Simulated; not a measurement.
# HNOS: what the fields show

The calculation's input:

```
crystal:
  periodic: [false, false, false]
  atoms:
    - {symbol: N, position_ang: [-1.047390, -0.034086, -1.506051]}
    - {symbol: O, position_ang: [-0.333928, -0.339674, 1.098802]}
    - {symbol: S, position_ang: [-1.410122, -0.597524, -0.197363]}
    - {symbol: H, position_ang: [0.431390, 0.182324, 0.780021]}
basis:
  gaussian: {orbitals: def2-TZVPD}
magnetization: {spin_polarized: false}
hamiltonian: {xc: {name: PBE0}}
output: {forces: true, orbitals: {seedname: orbitals}}
```

Command:

```sh
dft run input.yaml --threads 1 --pin off --max-ram 2610MiB --events-out events.jsonl --progress --plain --runs-dir runs
```

Geometry: B3LYP/6-31G*.

The calculation used an electronic-structure code, isolated molecule in a Gaussian basis; Kohn-Sham density functional theory, functional PBE0.

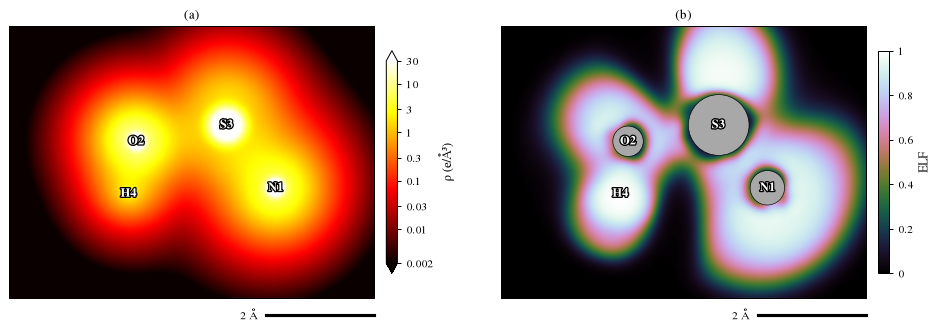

Figure 1. (a) electron density; (b) electron localisation function on the molecular plane. Grey discs cover the atomic cores in the ELF map.

### Interpret the plot.

Atoms in the plane: N, O, S and H. S–N (1.47 Å): the density is about 2.3 e/Å³ at the midpoint; the ELF peaks at about 0.85 between the atoms, as expected for localised, covalent bonding. S–O (1.70 Å): ρ is about 1.3 e/Å³ halfway; the ELF peaks at about 0.80 between the atoms: a polar covalent bond. O–H (0.98 Å): the density is about 3.6 e/Å³ at the midpoint; the ELF climbs to about 1 towards the hydrogen, as it does in any bond to H; a covalent bond by its length. The ELF also peaks beside N1, O2 and S3, away from the bonds: lone-pair regions.

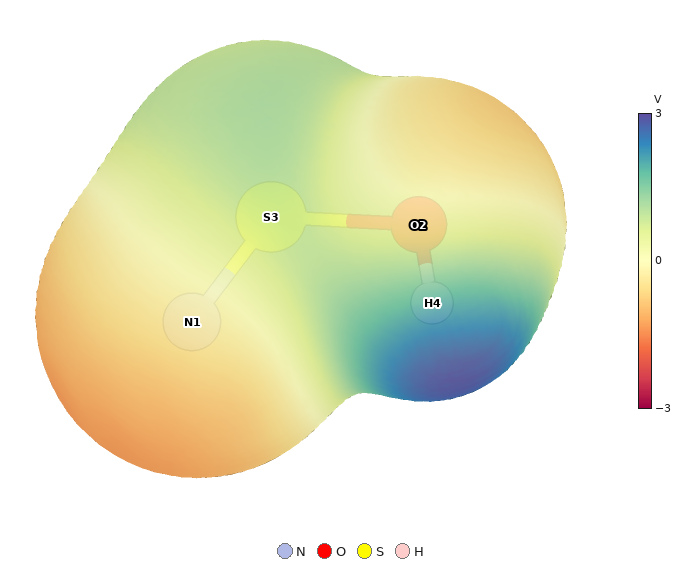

Figure 2. The electrostatic potential painted on the density surface at 0.002 e/bohr³, seen at a tilt; red is negative and blue positive.

### Describe the electrostatic potential map.

The most negative region (about −1.3 V, or −30 kcal/mol for a unit charge) lies over N1, the most positive (about +2.9 V, or +67 kcal/mol for a unit charge) over H4. N1 is a likely acceptor of a hydrogen bond.

### How polar is the molecule by this calculation?

Its dipole moment is 1.33 D.

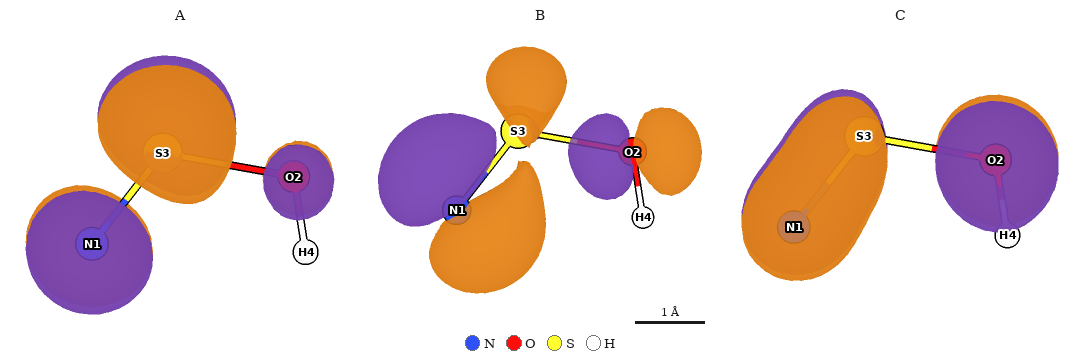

Figure 3. Three frontier orbitals at ±0.15 Å⁻³ᐟ² (orange and purple are the two phases), in no order.

### Which picture is the HOMO−1, the HOMO and the LUMO?

C is the HOMO−1 (−9.61 eV). Its weight (Hirshfeld) is mainly on O2 (about 50 %), N1 (about 25 %) and S3 (about 20 %); it changes sign across the molecular plane (π type); π-bonding across N1–S3; π-antibonding (a node) across O2–S3. B is the HOMO (−8.14 eV). Its weight (Hirshfeld) is mainly on N1 (about 55 %), S3 (about 25 %) and O2 (about 20 %); it is symmetric in the molecular plane (an in-plane orbital: σ, lone-pair or in-plane π type). A is the LUMO (−2.96 eV). By Hirshfeld shares it lies mainly on S3 (about 50 %), N1 (about 45 %) and O2 (about 5 %); it changes sign across the molecular plane (π type); π-antibonding (a node) across N1–S3.

### What is the HOMO–LUMO gap?

5.18 eV between the orbital energies.

Timing: the run behind this (4 atoms in its input) took 4.5 s on one thread of Intel Xeon Platinum 8488C (Sapphire Rapids). The host was shared, so the time is rough. The program was a development build.
